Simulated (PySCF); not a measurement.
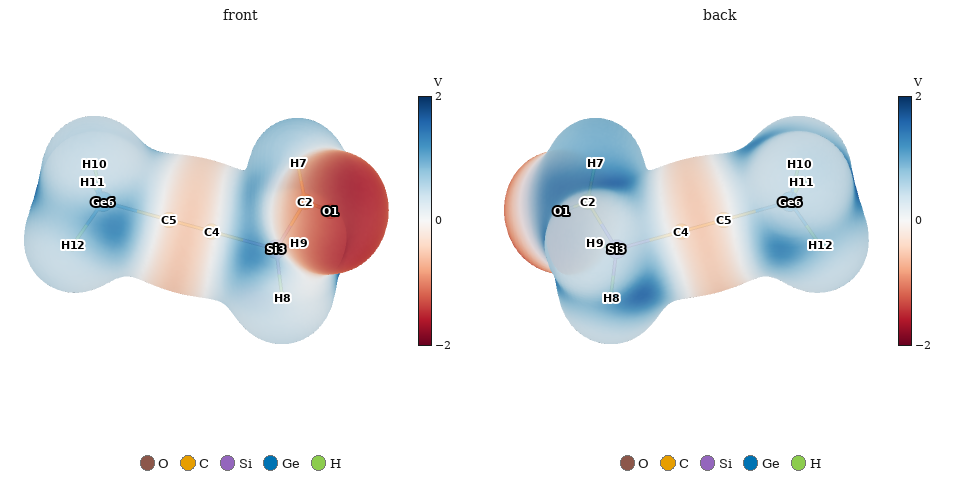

Figure 1: C3H6GeOSi (SMILES O=C[SiH2]C#[C][GeH3]). The molecular electrostatic potential painted on the density surface at 0.002 e/bohr³, seen from the front and from behind; the colour scale runs from red (negative) to blue (positive).

Geometry: GFN2-xTB.

These are results of CAM-B3LYP/def2-SVPD, SCF density, gas phase in PySCF, not measurements.

```yaml
atoms:
  - { symbol: O, position_ang: [-3.4884, 1.4699, -0.4296] }
  - { symbol: C, position_ang: [-2.6770, 0.8135, 0.1703] }
  - { symbol: Si, position_ang: [-1.7817, -0.7242, -0.5601] }
  - { symbol: C, position_ang: [0.0095, -0.4244, -0.2104] }
  - { symbol: C, position_ang: [1.1825, -0.2154, 0.0144] }
  - { symbol: Ge, position_ang: [3.0148, 0.1122, 0.3687] }
  - { symbol: H, position_ang: [-2.4209, 1.0952, 1.2165] }
  - { symbol: H, position_ang: [-2.0384, -0.8156, -1.9941] }
  - { symbol: H, position_ang: [-2.2388, -1.8930, 0.1983] }
  - { symbol: H, position_ang: [3.1731, 1.5168, 0.8416] }
  - { symbol: H, position_ang: [3.4750, -0.8383, 1.4208] }
  - { symbol: H, position_ang: [3.7915, -0.0974, -0.8859] }
```

Question: Which sites attract a positive test charge, and which a negative one?

Answer: A positive charge is drawn to the negative regions and a negative charge to the positive ones. The most negative region (about −1.5 V, or −35 kcal/mol for a unit charge) lies over O1, the most positive (about +1.6 V, or +37 kcal/mol for a unit charge) over Si3 and Ge6. O1 is a likely acceptor of a hydrogen bond.

Question: What dipole moment does the calculation give?

Answer: Its dipole moment is 2.91 D.

Cost: the TDDFT CAM-B3LYP/def2-SVPD run behind this (12 atoms in its input) took 45 s (wall time) on one thread of Intel Xeon Platinum 8488C, with a peak memory of 0.9 GiB. The host was shared with other jobs.
